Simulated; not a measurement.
# Charge states of Fe_Si in SiC

Fe on a Si site (Fe_Si) in SiC (F4̄3m), in a supercell of 54 atoms. The energies are r²SCAN results of an electronic-structure code. Formation energies are given with chemical potentials of the pure elements. For Si that is the Si-rich limit. Other conditions shift all charge states alike, by an amount that depends on the compounds of Fe too. The solid line is the lowest formation energy, dotted lines continue each charge state, and the slope is the charge.

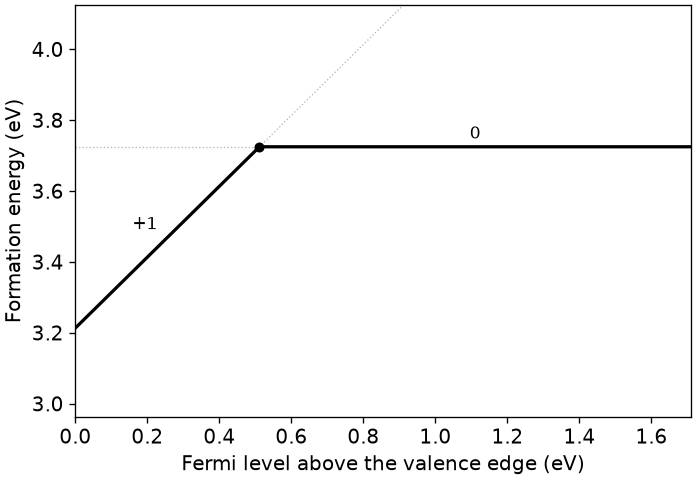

As the Fermi level rises through the gap, the lowest state goes +1 → 0. The transition level is ε(+1/0) = 0.51 eV, counted from the valence edge.

Charge states from +1 to −1 were run. In charge state −1 carriers would sit in a band of the host, so it is left out. The corrections for finite cell size reach 0.28 eV. The gap is 1.71 eV in r²SCAN, as a rule still less than the measured one. Fe is taken from the pure element. If one of its compounds is more stable under these conditions, the defect costs more, by the same amount in every charge state.

Unless a measurement is named, the values are calculated.

Wall times in the study that this comes from, which may hold more runs than are used here, all on 4 threads of Arm Neoverse V1, shared host:

| run | level | formula | atoms | charge | k-mesh | cutoff | runs | wall time |
| --- | --- | --- | --- | --- | --- | --- | --- | --- |
| relaxation of atoms | r2SCAN, spin-polarised | FeSi26C27 | 54 | -1 | 2×2×2 | 500 eV | 1 | 15 min |
| relaxation of atoms | r2SCAN | FeSi26C27 | 54 | 0 | 2×2×2 | 500 eV | 1 | 2.5 min |
| relaxation of atoms | r2SCAN, spin-polarised | FeSi26C27 | 54 | 0 | 2×2×2 | 500 eV | 1 | 6.4 min |
| relaxation of atoms | r2SCAN, spin-polarised | FeSi26C27 | 54 | +1 | 2×2×2 | 500 eV | 1 | 8.2 min |
| relaxation of atoms | r2SCAN | SiC | 2 | 0 | 6×6×6 | 500 eV | 1 | 1.3 s |
| SCF and fields at the nuclei, from a saved state | r2SCAN, spin-polarised | FeSi26C27 | 54 | -1 | 2×2×2 | 500 eV | 1 | 67 s |
| SCF, from a saved state | r2SCAN | FeSi26C27 | 54 | 0 | 2×2×2 | 500 eV | 3 | 26 to 44 s each |
| SCF and fields at the nuclei, from a saved state | r2SCAN, spin-polarised | FeSi26C27 | 54 | 0 | 2×2×2 | 500 eV | 1 | 59 s |
| SCF and fields at the nuclei, from a saved state | r2SCAN, spin-polarised | FeSi26C27 | 54 | +1 | 2×2×2 | 500 eV | 1 | 61 s |
| SCF and bands | r2SCAN | SiC | 2 | 0 | 6×6×6 | 500 eV | 1 | 2 s |
| place-levels (post-processing) | r2SCAN | FeSi26C27 | 54 | 0 | – | – | 1 | 0.41 s |

Each time is that of one step. Some steps read the files of earlier runs, which need not all be listed here.
